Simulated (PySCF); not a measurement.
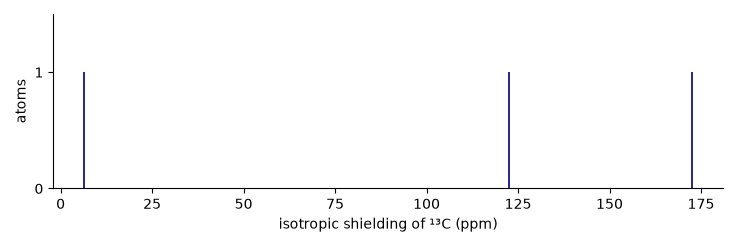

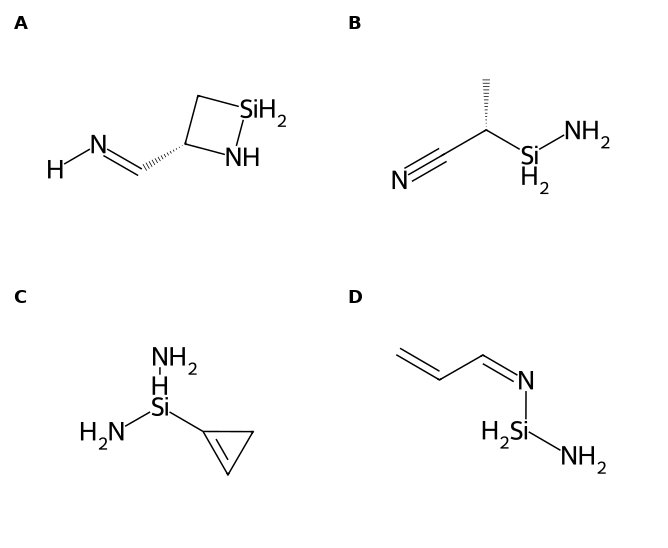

The sticks are computed shieldings of one of the molecules, for one fixed geometry (GFN2-xTB) with near-equal lines merged to their mean. Low shielding means a high chemical shift. Method: GIAO PBE0/pcSseg-1 NMR shielding, non-relativistic, gas phase (PySCF 2.14.0).

### Match the spectrum to a structure.

A, `[H]/N=C/[C@@H]1C[SiH2]N1`. Its 3 C atoms give lines at 6.3, 122.5, 172.7 ppm.

The geometry is semi-empirical. Around Si such bond lengths and angles can be off by a tenth of an ångström or more and by several degrees, and values that hang on the shape move with them.

Cost: 4 timed runs behind this (PBE0/pcSseg-1 NMR shielding; inputs of 14 atoms) took 29 to 39 s of wall time each, on one thread of Arm Neoverse N1. The hosts were shared, so the times are rough.
